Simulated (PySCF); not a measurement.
```xyz
16
charge 0, multiplicity 1
C    -2.7883   -0.2901    0.3808
C    -1.4831    0.4246    0.0252
P     0.0678   -0.6739    0.0818
C     1.5222    0.3885   -0.4129
C     2.8167   -0.3121   -0.7253
H    -3.5887    0.5078    0.2075
H    -2.9349   -1.0355   -0.4657
H    -2.8611   -0.9348    1.2253
H    -1.5504    1.0488   -0.9142
H    -1.2409    1.1803    0.8394
H    -0.1445   -1.0547   -1.2890
H     1.7332    1.1077    0.3677
H     1.1640    1.0466   -1.2338
H     3.0605   -1.0172    0.0690
H     2.6316   -0.9583   -1.6411
H     3.5203    0.5407   -1.0828
```

Geometry: a distorted geometry made from a computed GFN2-xTB structure, not a minimum.

Work out the structure from the coordinates.

Formula C₄H₁₁P. As SMILES it reads `CCPCC`. It has no ring. Coordination, clear cases only: 3 C tetrahedral; 1 P trigonal pyramidal.

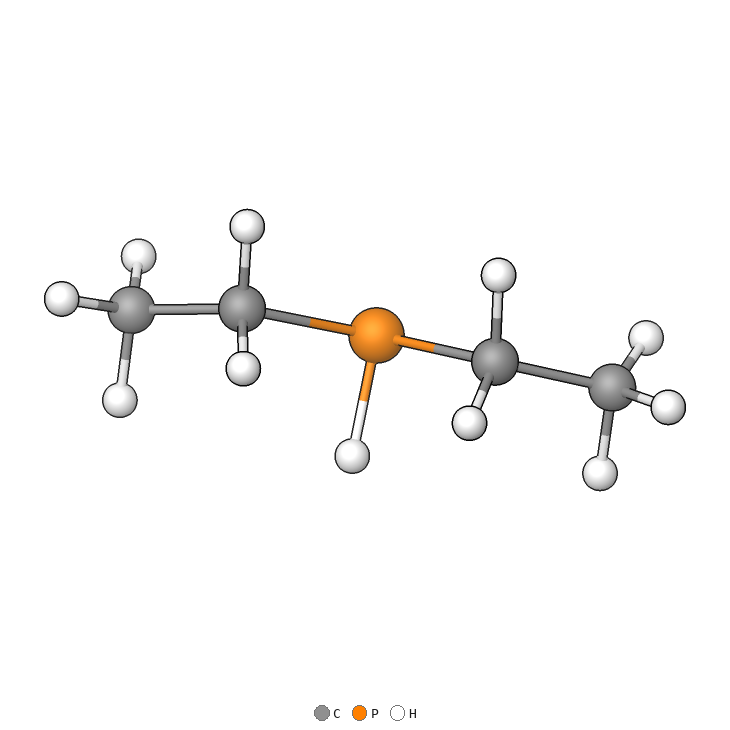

The PBE0/pcSseg-1 NMR shielding run behind this (16 atoms in its input) took 13 s (wall time) on one thread of Arm Neoverse V1, with a peak memory of 0.76 GiB. The host was shared with other jobs.
